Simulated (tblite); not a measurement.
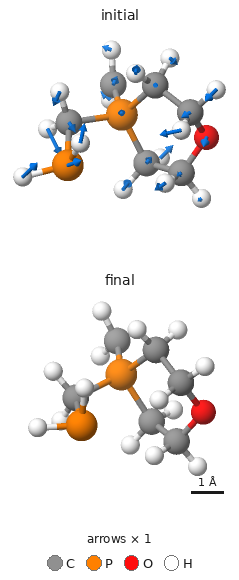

The structure of C$_{6}$H$_{14}$OP$_{2}$ before (top) and after (bottom) a relaxation, at one scale. The blue arrows give the displacements, at their true length.

A ball-and-stick model, seen from a free direction.

These are results of tblite 0.8.0, GFN2-xTB geometry optimisation, gas phase, not measurements. 

Question: Describe what moved and what it gained.

Answer: The atom that moves furthest after the best rigid fit is an H atom (0.98 Å). Largest moves by element: H 0.98 Å, P 0.66 Å, O 0.47 Å, C 0.40 Å. Among the contacts that change: H–P 1.474 → 1.394 Å, C–P 1.818 → 1.895 Å, C–P 1.645 → 1.699 Å, C–P 1.789 → 1.830 Å. Among the angles between lasting bonds that change: C–P–C 103.6° → 126.6°, H–P–H 106.6° → 91.5°, P–C–P 112.4° → 124.9°. Among other motions, torsion angles change about C–P by about 30°, C–P by about 25°, C–P by about 20°. Over 149 geometry steps the energy falls by 36.5 kcal/mol.
